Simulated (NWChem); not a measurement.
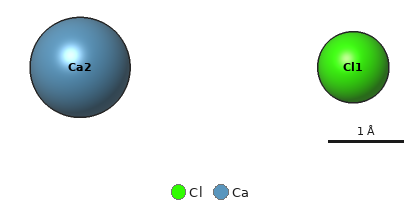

**Figure 1.** The structure as given in the input (ball-and-stick view, seen on its broad side; atoms are numbered from 1 in the order of the input). Sticks are drawn by distance; a stretched bond gets none, so the picture shows separate pieces.

**CaCl: single-point calculation**

The run: single-point calculation of CaCl (calcium monochloride), multiplicity 2. Method and program: B3LYP/6-31G*, UKS (NWChem 7.3.0).

A bond length was changed on purpose from its optimised value. The run did not end well.

## Input
```python
from ase import Atoms
from ase.calculators.nwchem import NWChem

system = Atoms(['Cl', 'Ca'], positions=[
    [-0.000000, 0.000000, -1.247660],
    [0.000000, -0.000000, 2.397140],
])

calc = NWChem(
    label='mymol',
    theory='dft',
    memory='2200 mb',
    basis='6-31G*',
    dft={'xc': 'b3lyp', 'mult': '2', 'grid': 'xfine', 'convergence': 'energy 1e-08', 'iterations': '100', 'mulliken': None},
    task='energy',
)
system.calc = calc

e = system.get_potential_energy()
print(f"E = {e:.6f} eV")
```

## File mymol.nwi
```
title "mymol"

permanent_dir mymol

scratch_dir mymol

start mymol

geometry units angstrom nocenter noautosym noautoz
  Cl -0.0000000000000000e+00 0.0000000000000000e+00 -1.2476600000000000e+00
  Ca 0.0000000000000000e+00 -0.0000000000000000e+00 2.3971399999999998e+00
end

memory 2200 mb

basis noprint
   * library 6-31G*
end

dft
  xc b3lyp
  mult 2
  grid xfine
  convergence energy 1e-08
  iterations 100
  mulliken
end

task dft energy
```

Machine: 1 thread of Intel Xeon @ 2.50GHz (Skylake/Cascade Lake), 12 GiB of memory available, shared host.

Command:
```bash
export ASE_NWCHEM_COMMAND="nwchem PREFIX.nwi > PREFIX.nwo"
python run.py
```

## What the run reported

```tsv
quantity	value
outcome	stopped at the time limit
basis functions	42
wall time	68 s
peak memory	0.078 GiB
```

## Diagnosis

The run was cut off by its time limit, so the output is incomplete.
